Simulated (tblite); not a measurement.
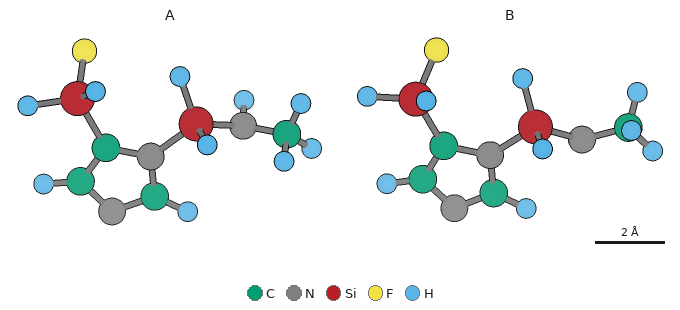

Two geometries of C4H10FN3Si2, drawn at one scale. One is the start of a relaxation, the other its converged end. A ball-and-stick model, seen at a tilt.

These are results of tblite 0.8.0, GFN2-xTB geometry optimisation, gas phase, not measurements. 

> Which one is relaxed?

Structure B is the relaxed one. After 97 geometry steps the energy has fallen by 68.4 kJ/mol. The largest move after the best rigid fit is that of an H atom, 1.16 Å. Largest moves by element: H 1.16 Å, F 0.71 Å, N 0.47 Å, C 0.20 Å, Si 0.15 Å. Among the contacts that change: C–N 1.368 → 1.301 Å, F–Si 1.678 → 1.617 Å, N–Si 1.766 → 1.712 Å, C–N 1.330 → 1.382 Å. Among the angles between lasting bonds that change: C–N–Si 113.5° → 122.5°, H–Si–H 106.7° → 114.8°, F–Si–H 110.7° → 103.5°. Among other motions, torsion angles change about N–Si by about 45°.

Time and hardware: the GFN2-xTB geometry optimisation behind this (20 atoms in its input) took 0.81 s of wall time on one thread of Arm Neoverse V2, with a peak memory of 0.18 GiB. The host was shared with other jobs, which can slow a run.
